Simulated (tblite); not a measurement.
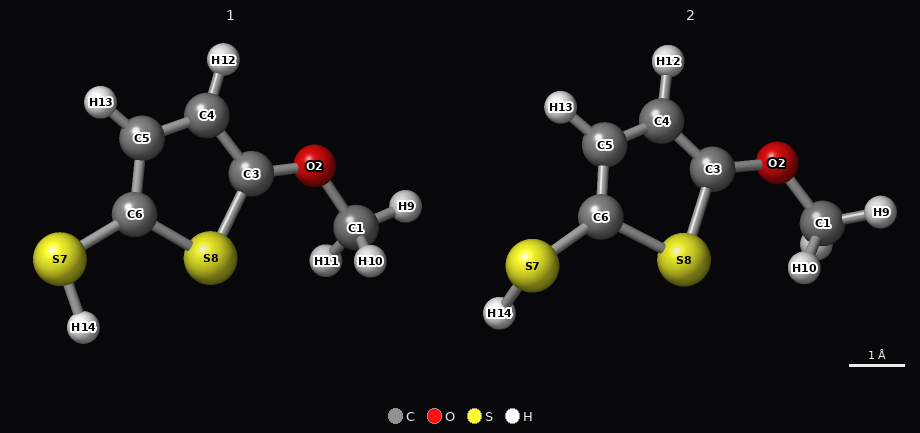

Two geometries of C₅H₆OS₂ (charge +1, multiplicity 2), drawn at one scale. One is the start of a relaxation, the other its converged end. The picture is a ball-and-stick view, seen at a tilt.

Level of theory: tblite 0.8.0, GFN2-xTB geometry optimisation, gas phase. 

Which one is relaxed?

Structure 1 is the relaxed one. H14 moves most after the best rigid fit: 0.86 Å. Largest moves by element: H 0.86 Å, S 0.60 Å, C 0.30 Å, O 0.26 Å. Among the contacts that change: C6–S8 1.868 → 1.746 Å, O2–C3 1.400 → 1.293 Å, C3–S8 1.836 → 1.746 Å, S7–H14 1.425 → 1.343 Å. Among the angles between lasting bonds that change: O2–C3–C4 132.8° → 124.2°, C6–S7–H14 105.6° → 97.2°, O2–C1–H9 111.5° → 106.2°. Groups turn about C6–S7 by about 65°, C1–O2 by about 50°. Over 108 geometry steps the energy falls by 139.0 kJ/mol.

Cost: the GFN2-xTB geometry optimisation behind this (14 atoms in its input) took 0.75 s (wall time) on one thread of Arm Neoverse V1, with a peak memory of 0.18 GiB. The host was shared with other jobs.
